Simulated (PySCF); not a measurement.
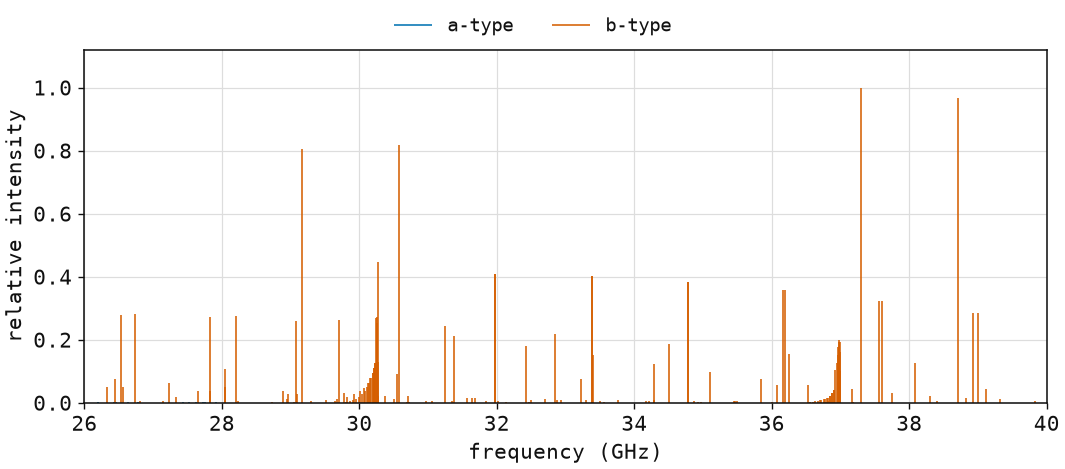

C₈H₁₀S (methyl p-tolyl sulfide), SMILES CSc1ccc(C)cc1. Simulated rotational absorption lines between 26 and 40 GHz at 3 K: rigid rotor with the equilibrium constants and dipole of one optimised conformer (PBE0-D3(BJ)/def2-SVP, PySCF), commonest isotopes; no centrifugal distortion, hyperfine structure, internal rotation or nuclear-spin weights; lines within 1 MHz of each other are summed. Lines of different type are drawn apart.

Question: What are the rotational constants, and what kind of rotor is it?

Answer: Rotational constants A, B, C = 4.066, 0.7598, 0.6454 GHz; Ray's κ = −0.93, a near-prolate asymmetric top.

Question: Which dipole components drive the lines?

Answer:
|μa|, |μb|, |μc| = 0.28, 1.30, 0.04 D; b-type lines carry 100 % of the intensity in this range.

Caveats: coarse grid, loose stop and no frequency check, small forces are noise and the end may be a saddle.

Cost: the PBE0-D3(BJ)/def2-SVP geometry optimisation behind this (19 atoms in its input) took 3.2 min of wall time on one thread (processor not recorded).
